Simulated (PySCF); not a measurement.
# C6H12O2: geometry relaxation

System: C6H12O2.
Method: PBE0-D3(BJ)/def2-SVP geometry optimisation from a GFN2-xTB Hessian, gas phase (PySCF 2.14.0).

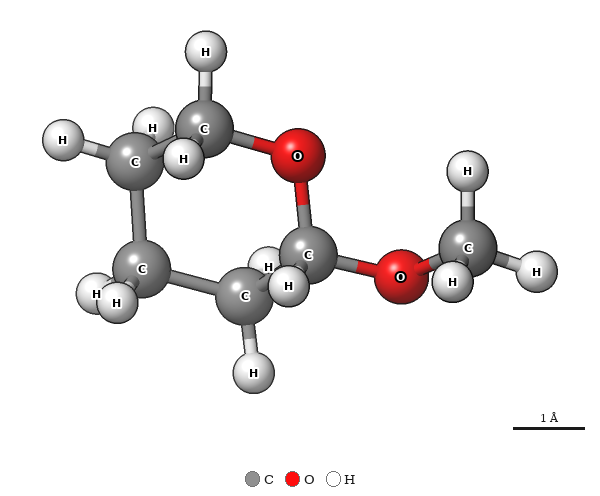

**Figure 1.** The structure as given in the input (ball-and-stick view, seen at a tilt).

Input
```
{"job": {"kind": "geom", "xc": "PBE0", "basis": "def2-SVP", "d3": "d3bj", "grid": 1, "maxiter": 40}, "charge": 0, "multiplicity": 1}
C      2.812452     0.787784     0.720581
O      2.003461     0.356793    -0.354635
C      0.751209    -0.103618     0.022799
C      0.036243    -0.622796    -1.226475
C     -1.380272    -1.064771    -0.870234
C     -2.102156     0.084302    -0.169944
C     -1.264081     0.550095     1.020062
O      0.028594     0.948974     0.629834
H      3.760798     1.088675     0.281409
H      2.976264    -0.028901     1.434157
H      2.355757     1.632981     1.240527
H      0.849880    -0.928666     0.769195
H      0.011712     0.191958    -1.950885
H      0.617331    -1.443077    -1.646542
H     -1.334683    -1.928645    -0.201599
H     -1.918388    -1.362116    -1.771576
H     -3.087343    -0.228085     0.178146
H     -2.223710     0.916786    -0.864904
H     -1.706329     1.426429     1.498255
H     -1.191890    -0.263423     1.761105
```

The first line tells a small driver script what to run in PySCF; the rest is the geometry in Å.

Run on 1 CPU thread, shared host.

Launched with:
```bash
OMP_NUM_THREADS=1 python <driver script> task.json out
```

Output
```
step      E/eV     max force
  0    -10492.38803   0.8262
  1    -10492.43220   0.1624
  2    -10492.43347   0.0149
```

Trajectory as extended XYZ (Å, eV, eV/Å), 3 frames, from step=0 to step=2
```
20
Properties=species:S:1:pos:R:3:forces:R:3 step=0 energy=-10492.38803
C     2.8125    0.7878    0.7206   -0.5010  -0.2310  -0.5700
O     2.0035    0.3568   -0.3546   -0.3600  -0.0370   0.3760
C     0.7512   -0.1036    0.0228    0.2220   0.2570  -0.5160
C     0.0362   -0.6228   -1.2265   -0.1050  -0.0280   0.8190
C    -1.3803   -1.0648   -0.8702    0.1770   0.6680  -0.0690
C    -2.1022    0.0843   -0.1699    0.6430  -0.3420   0.3640
C    -1.2641    0.5501    1.0201    0.0870   0.1650  -0.4240
O     0.0286    0.9490    0.6298    0.1080  -0.3450  -0.2630
H     3.7608    1.0887    0.2814    0.3660   0.1150  -0.0320
H     2.9763   -0.0289    1.4342    0.1060  -0.1990   0.2470
H     2.3558    1.6330    1.2405   -0.0770   0.2430   0.1860
H     0.8499   -0.9287    0.7692    0.0070  -0.0300   0.0570
H     0.0117    0.1920   -1.9509    0.0580   0.2830  -0.2510
H     0.6173   -1.4431   -1.6465    0.2350  -0.2400  -0.1770
H    -1.3347   -1.9286   -0.2016   -0.0470  -0.3360   0.1730
H    -1.9184   -1.3621   -1.7716   -0.1750  -0.2040  -0.2420
H    -3.0873   -0.2281    0.1781   -0.3790  -0.0410   0.0970
H    -2.2237    0.9168   -0.8649   -0.1130   0.3080  -0.2050
H    -1.7063    1.4264    1.4983   -0.1810   0.1390   0.2120
H    -1.1919   -0.2634    1.7611   -0.0690  -0.1460   0.2190
20
Properties=species:S:1:pos:R:3:forces:R:3 step=1 energy=-10492.43220
C     2.7903    0.7807    0.7192    0.1150   0.0480   0.0860
O     2.0004    0.3620   -0.3588    0.0290  -0.0140  -0.0380
C     0.7580   -0.1001   -0.0034   -0.0390  -0.0610   0.1120
C     0.0469   -0.6326   -1.2303    0.0530   0.0440  -0.1280
C    -1.3764   -1.0506   -0.8830   -0.0260  -0.1250   0.0580
C    -2.0967    0.0711   -0.1440   -0.0930   0.1120  -0.0720
C    -1.2469    0.5679    1.0147    0.0210  -0.0500   0.0630
O     0.0321    0.9553    0.5809   -0.0720  -0.0040   0.0250
H     3.7708    1.0779    0.3173   -0.0730  -0.0280   0.0050
H     2.9443   -0.0371    1.4530   -0.0220   0.0290  -0.0490
H     2.3432    1.6398    1.2483    0.0020  -0.0430  -0.0370
H     0.8501   -0.9148    0.7641   -0.0020   0.0500  -0.0560
H     0.0453    0.1816   -1.9767    0.0040  -0.0470   0.0480
H     0.6282   -1.4675   -1.6537   -0.0240   0.0320   0.0240
H    -1.3453   -1.9496   -0.2357   -0.0020   0.0680  -0.0520
H    -1.9272   -1.3440   -1.7916    0.0210   0.0150   0.0340
H    -3.0819   -0.2623    0.2261    0.0580   0.0170  -0.0170
H    -2.2774    0.9168   -0.8346    0.0180  -0.0790   0.0690
H    -1.6981    1.4468    1.5004    0.0200  -0.0140  -0.0230
H    -1.1649   -0.2307    1.7871    0.0090   0.0510  -0.0500
20
Properties=species:S:1:pos:R:3:forces:R:3 step=2 energy=-10492.43347
C     2.7937    0.7847    0.7164   -0.0100  -0.0070   0.0030
O     1.9983    0.3588   -0.3568    0.0070   0.0030   0.0040
C     0.7564   -0.1044    0.0036    0.0010   0.0050  -0.0140
C     0.0475   -0.6329   -1.2275   -0.0030  -0.0010  -0.0050
C    -1.3774   -1.0511   -0.8813    0.0010  -0.0060  -0.0040
C    -2.0969    0.0763   -0.1488   -0.0060  -0.0080   0.0040
C    -1.2511    0.5618    1.0177   -0.0040   0.0080   0.0030
O     0.0296    0.9483    0.5917    0.0070   0.0020   0.0010
H     3.7667    1.0832    0.3044    0.0070   0.0010  -0.0010
H     2.9532   -0.0308    1.4487    0.0000   0.0020  -0.0020
H     2.3431    1.6418    1.2425    0.0030  -0.0020  -0.0020
H     0.8514   -0.9200    0.7653    0.0000  -0.0050   0.0060
H     0.0482    0.1819   -1.9702    0.0010  -0.0040   0.0060
H     0.6287   -1.4671   -1.6493   -0.0030   0.0050   0.0030
H    -1.3482   -1.9454   -0.2321   -0.0020   0.0030  -0.0040
H    -1.9256   -1.3460   -1.7897    0.0020   0.0030   0.0050
H    -3.0855   -0.2500    0.2129    0.0010   0.0000   0.0010
H    -2.2630    0.9220   -0.8371   -0.0040   0.0080  -0.0040
H    -1.7003    1.4399    1.5052    0.0040  -0.0040  -0.0030
H    -1.1741   -0.2401    1.7836    0.0010  -0.0010   0.0020
```

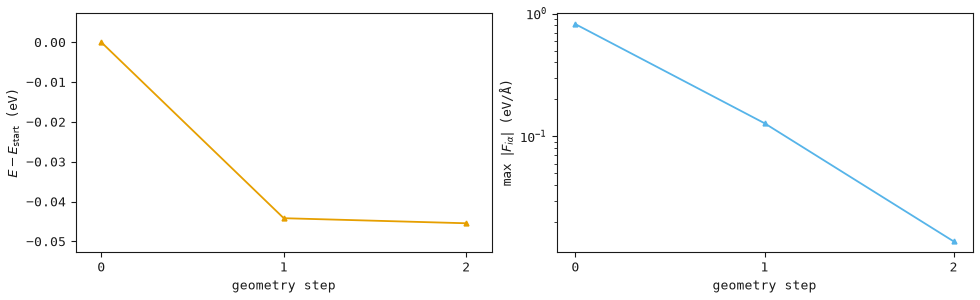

**Figure 2.** Progress of the relaxation, step by step (steps are counted from 0).

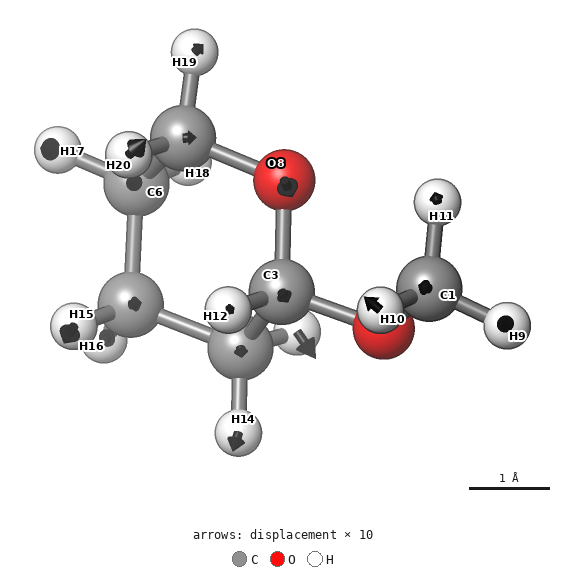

**Figure 3.** The starting structure with the displacements as black arrows, magnified 10 times (ball-and-stick view, seen at a tilt). The two geometries are laid on each other by the best rigid fit. The atom that moves furthest after the best rigid fit is H18 (0.048 Å). Largest moves by element: H 0.048 Å, O 0.038 Å, C 0.023 Å. Among the contacts that change: C3–C4 1.530 → 1.516 Å, O2–C3 1.387 → 1.374 Å, C5–H15 1.093 → 1.105 Å, C1–O2 1.413 → 1.402 Å. The energy falls by 0.045 eV in 2 geometry steps. Largest force component: 0.82 eV/Å at the start, 0.014 eV/Å at the end. (Atoms are counted from 1 in the order of the input.)

Summary

| quantity | value |
| --- | --- |
| outcome | converged |
| total energy | −385.589821 hartree |
| wall time | 51 s |
| peak memory | 0.71 GiB |

Hardware used: one thread of Arm Neoverse V2. The machine was shared with other jobs.
